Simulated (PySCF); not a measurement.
# SiH4S (SMILES [SiH3]S): levels of theory compared

Aim: a comparison of 6 runs (HF/STO-3G, HF/def2-SVP, B3LYP/6-31G*, B2PLYP/6-311G**, MP2/3-21G) of SiH4S. The job is set up through a Python script.

The calculation is run with PySCF 2.14.0.

## (1) Starting point

The species is SiH4S (6 atoms), meant as a singlet with charge 0. SMILES: `[SiH3]S`. The shape is that of a PBE0-D4/def2-TZVP optimisation.

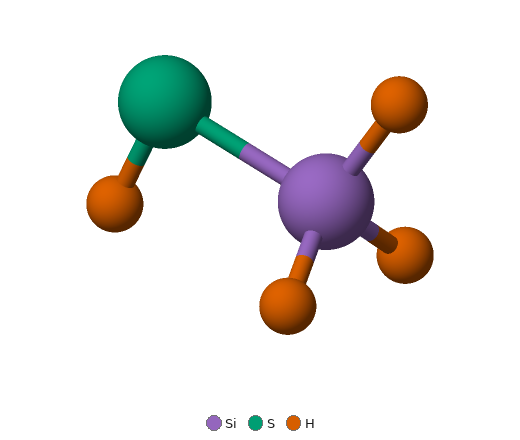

The structure, seen from a chosen angle (silicon purple, sulfur teal, hydrogen orange).

## (2) Energy and forces at HF/STO-3G (run 1)

run.py reads:

```python
from pyscf import gto, scf

molecule = gto.M(
    atom='''
Si    -0.169800    -0.263400    -0.436000
S      0.907300    -0.012600     1.392800
H     -1.629800    -0.074300    -0.241600
H      0.108600    -1.658300    -0.852500
H      0.299800     0.681200    -1.481100
H      0.526100     1.263300     1.572300
''',
    basis='sto-3g',
    max_memory=1860,
    verbose=4,
    charge=0,
)

mf = scf.RHF(molecule)
mf.conv_tol = 1e-10
mf.kernel()
if not mf.converged:
    mf = mf.newton().run(mf.mo_coeff, mf.mo_occ)

energy = mf.e_tot
print('Final energy', energy)
grad = mf.nuc_grad_method().kernel()
mf.analyze()
```

Command:

```bash
OMP_NUM_THREADS=1 python run.py
```

The program printed:

```text
PySCF version 2.14.0

[... 57 lines left out ...]
Final energy -681.1107135137371
[... 14 lines left out ...]
Nuclear Repulsion Energy =              89.238634701896359
[... 1 line left out ...]
Two-electron Energy =                  355.429496472321546
[... 1 line left out ...]
DFT Exchange-Correlation Energy =      -47.117196770283385
[... 3 lines left out ...]
MO #2   energy= -67.9899321586578  occ= 2
[... 1 line left out ...]
MO #4   energy= -6.24346050731845  occ= 2
[... 1 line left out ...]
MO #6   energy= -6.23817577353671  occ= 2
[... 1 line left out ...]
MO #8   energy= -4.00071375383742  occ= 2
[... 1 line left out ...]
MO #10  energy= -3.99904762939703  occ= 2
[... 1 line left out ...]
MO #12  energy= -0.666360522951933 occ= 2
[... 1 line left out ...]
MO #14  energy= -0.439620789196373 occ= 2
MO #15  energy= -0.410909775035494 occ= 2
MO #16  energy= -0.330446171258652 occ= 2
MO #17  energy= -0.261675865508059 occ= 2
MO #18  energy= 0.398256587942103  occ= 0
MO #19  energy= 0.492020709669377  occ= 0
MO #20  energy= 0.518857855594019  occ= 0
MO #21  energy= 0.543619742560875  occ= 0
MO #22  energy= 0.564212825814684  occ= 0
 ** Mulliken pop on meta-lowdin orthogonal AOs  **
 ** Mulliken pop  **
pop of  0 Si 1s           2.00000
pop of  0 Si 2s           1.99981
pop of  0 Si 3s           1.13772
pop of  0 Si 2px          1.99894
pop of  0 Si 2py          1.99894
pop of  0 Si 2pz          1.99901
pop of  0 Si 3px          0.78769
pop of  0 Si 3py          0.80087
pop of  0 Si 3pz          0.76454
pop of  1 S 1s            2.00000
pop of  1 S 2s            1.99969
pop of  1 S 3s            1.79411
pop of  1 S 2px           1.99974
pop of  1 S 2py           1.99926
pop of  1 S 2pz           1.99948
pop of  1 S 3px           1.72948
pop of  1 S 3py           1.13121
pop of  1 S 3pz           1.39504
pop of  2 H 1s            1.13719
pop of  3 H 1s            1.13463
pop of  4 H 1s            1.13719
pop of  5 H 1s            1.05546
 ** Mulliken atomic charges  **
charge of    0Si =      0.51249
charge of    1S =     -0.04801
charge of    2H =     -0.13719
charge of    3H =     -0.13463
charge of    4H =     -0.13719
charge of    5H =     -0.05546
Dipole moment(X, Y, Z, Debye): -0.71109,  0.60027, -0.74301
```

Wall time 1.2 s (1 thread of Intel Xeon at 2.70GHz, shared host); peak memory 0.12 GiB.

## (3) Energy and forces at HF/def2-SVP (run 2)

start.xyz reads:

```xyz
6
H4SSi
Si    -0.169800    -0.263400    -0.436000
S      0.907300    -0.012600     1.392800
H     -1.629800    -0.074300    -0.241600
H      0.108600    -1.658300    -0.852500
H      0.299800     0.681200    -1.481100
H      0.526100     1.263300     1.572300
```

run.py reads:

```python
import pyscf.grad
from pyscf import gto

mol = gto.M(
    atom='start.xyz',
    basis='def2-svp',
    verbose=4,
    charge=0,
    max_memory=1860,
)

calc0 = mol.RHF()
calc0.conv_tol = 1e-10
calc0.kernel()
if not calc0.converged:
    calc0 = calc0.newton().run(calc0.mo_coeff, calc0.mo_occ)

etot = calc0.e_tot
print('Final energy', etot)
grad = calc0.Gradients().kernel()
dip = calc0.dip_moment()
pop, q = calc0.mulliken_pop()
```

Command:

```bash
OMP_NUM_THREADS=1 python run.py
```

The program printed:

```text
PySCF version 2.14.0

[... 58 lines left out ...]
converged SCF energy = -688.593795344127
Final energy -688.5937953441272
[... 12 lines left out ...]
Dipole moment(X, Y, Z, Debye): -0.77065,  0.83479, -0.69414
[... 24 lines left out ...]
pop of  1 S 2py           1.97765
pop of  1 S 2pz           1.97976
pop of  1 S 3px           0.65555
pop of  1 S 3py           0.51656
pop of  1 S 3pz           0.59435
pop of  1 S 4px           1.10035
pop of  1 S 4py           0.68860
pop of  1 S 4pz           0.92356
pop of  1 S 3dxy          0.00851
pop of  1 S 3dyz          0.00191
pop of  1 S 3dz^2         0.01677
pop of  1 S 3dxz          0.01195
pop of  1 S 3dx2-y2       0.01617
pop of  2 H 1s            0.74586
pop of  2 H 2s            0.38006
pop of  2 H 2px           0.00995
pop of  2 H 2py           0.00069
pop of  2 H 2pz           0.00073
pop of  3 H 1s            0.74406
pop of  3 H 2s            0.37420
pop of  3 H 2px           0.00091
pop of  3 H 2py           0.00907
pop of  3 H 2pz           0.00140
pop of  4 H 1s            0.74587
pop of  4 H 2s            0.38003
pop of  4 H 2px           0.00153
pop of  4 H 2py           0.00431
pop of  4 H 2pz           0.00552
pop of  5 H 1s            0.70945
pop of  5 H 2s            0.17802
pop of  5 H 2px           0.00764
pop of  5 H 2py           0.01989
pop of  5 H 2pz           0.00590
 ** Mulliken atomic charges  **
charge of    0Si =      0.64681
charge of    1S =     -0.32172
charge of    2H =     -0.13728
charge of    3H =     -0.12963
charge of    4H =     -0.13726
charge of    5H =      0.07909
```

It took 2.6 s on 1 thread of Intel Xeon at 2.70GHz, shared host; peak memory 0.13 GiB.

Runs 3 to 5 aren't shown in full; the table further down has their settings and results.

## (4) Energy and forces at MP2/3-21G (run 6)

run.py reads:

```python
import pyscf.grad
from pyscf import gto, mp

mol = gto.Mole()
mol.atom = [
    ('Si', (-0.169800, -0.263400, -0.436000)),
    ('S', (0.907300, -0.012600, 1.392800)),
    ('H', (-1.629800, -0.074300, -0.241600)),
    ('H', (0.108600, -1.658300, -0.852500)),
    ('H', (0.299800, 0.681200, -1.481100)),
    ('H', (0.526100, 1.263300, 1.572300)),
]
mol.max_memory = 1860
mol.spin = 0
mol.basis = '3-21g'
mol.verbose = 4
mol.build()

calc0 = mol.RHF()
calc0.conv_tol = 1e-10
calc0.kernel()
if not calc0.converged:
    calc0 = calc0.newton().run(calc0.mo_coeff, calc0.mo_occ)

pt = mp.MP2(calc0, frozen=10).run()
e_final = pt.e_tot
print(f'total energy: {e_final:.8f} hartree')
grad = pt.Gradients().kernel()
calc0.analyze()
```

Command:

```bash
OMP_NUM_THREADS=1 python run.py
```

The program printed:

```text
PySCF version 2.14.0

[... 67 lines left out ...]
total energy: -685.38534908 hartree
[... 13 lines left out ...]
Two-electron Energy =                  351.870689518153029
[... 5 lines left out ...]
MO #2   energy= -68.3286281554778  occ= 2
[... 3 lines left out ...]
MO #6   energy= -6.58390651930764  occ= 2
[... 3 lines left out ...]
MO #10  energy= -4.23887114352322  occ= 2
[... 3 lines left out ...]
MO #14  energy= -0.516369257087653 occ= 2
[... 3 lines left out ...]
MO #18  energy= 0.119915893398304  occ= 0
[... 3 lines left out ...]
MO #22  energy= 0.263493872233133  occ= 0
[... 3 lines left out ...]
MO #26  energy= 0.518349736783163  occ= 0
[... 3 lines left out ...]
MO #30  energy= 0.890174130311792  occ= 0
[... 3 lines left out ...]
MO #34  energy= 1.35435597535336   occ= 0
[... 4 lines left out ...]
pop of  0 Si 3s           1.05593
pop of  0 Si 4s           0.00438
pop of  0 Si 2px          1.99985
pop of  0 Si 2py          1.99985
pop of  0 Si 2pz          1.99981
pop of  0 Si 3px          0.81862
pop of  0 Si 3py          0.86636
pop of  0 Si 3pz          0.71807
pop of  0 Si 4px          0.01578
pop of  0 Si 4py          0.01333
pop of  0 Si 4pz          0.01607
pop of  1 S 1s            1.99999
pop of  1 S 2s            1.99966
pop of  1 S 3s            1.71896
pop of  1 S 4s            0.00397
pop of  1 S 2px           1.99992
pop of  1 S 2py           1.99983
pop of  1 S 2pz           1.99988
pop of  1 S 3px           1.77888
pop of  1 S 3py           1.24938
pop of  1 S 3pz           1.52253
pop of  1 S 4px           0.00228
pop of  1 S 4py           0.00766
pop of  1 S 4pz           0.00298
pop of  2 H 1s            1.09609
pop of  2 H 2s            0.00215
pop of  3 H 1s            1.08315
pop of  3 H 2s            0.00154
pop of  4 H 1s            1.09608
pop of  4 H 2s            0.00215
pop of  5 H 1s            0.91903
pop of  5 H 2s            0.00598
 ** Mulliken atomic charges  **
charge of    0Si =      0.49209
charge of    1S =     -0.28591
charge of    2H =     -0.09825
charge of    3H =     -0.08470
charge of    4H =     -0.09823
charge of    5H =      0.07499
Dipole moment(X, Y, Z, Debye): -1.33142,  1.00079, -1.46642
```

It took 2.1 s on 1 thread of Intel Xeon at 2.70GHz, shared host; peak memory 0.14 GiB.

## (5) Overview of the runs

```csv
run,level,integration grid,Cartesian functions,energy (Eh),dipole moment (D) of the reference,HOMO energy (eV),LUMO energy (eV),wall time
1,HF/STO-3G,–,no,-681.110714,1.19,-7.12,10.84,1.2 s
2,HF/def2-SVP,–,no,-688.593795,1.33,-10.28,3.91,2.6 s
3,B3LYP/6-31G* (spherical functions),5,no,-690.098958,1.40,-7.14,0.00,11 s
4,B3LYP/6-31G* (Cartesian functions),5,yes,-690.103560,1.40,-7.14,0.00,13 s
5,B2PLYP/6-311G**,5,no,-689.839549,1.47,-8.54,1.01,13 s
6,MP2/3-21G,–,no,-685.385349,2.22,-10.47,3.26,2.1 s
```

## (6) Results

```
                                           quantity          value
                                run 6: total energy  -685.38535 Eh
        run 6: dipole moment (Hartree–Fock density)         2.22 D
         run 6: HOMO energy (Hartree–Fock orbitals)      -10.47 eV
         run 6: LUMO energy (Hartree–Fock orbitals)        3.26 eV
       run 6: HOMO–LUMO gap (Hartree–Fock orbitals)       13.73 eV
run 6: correlation energy (10 core orbitals frozen)     -113.1 mEh
                    run 6: largest force on an atom     1.909 eV/Å
```

Over runs 1, 2, 3, 4, 5 the dipole moment (its size) runs from 1.19 D (HF/STO-3G) to 1.47 D (B2PLYP/6-311G**). The two ends differ in method and basis. A double hybrid's value is that of its SCF part. Over runs 1, 2, 3, 4, 5 the HOMO–LUMO gap runs from 7.13 eV (B3LYP/6-31G*) to 17.96 eV (HF/STO-3G). Totals of different functionals can't be ranked against each other. In run 1 the basis is minimal, so the values are rough. All runs together took 43 s, the longest 13 s.
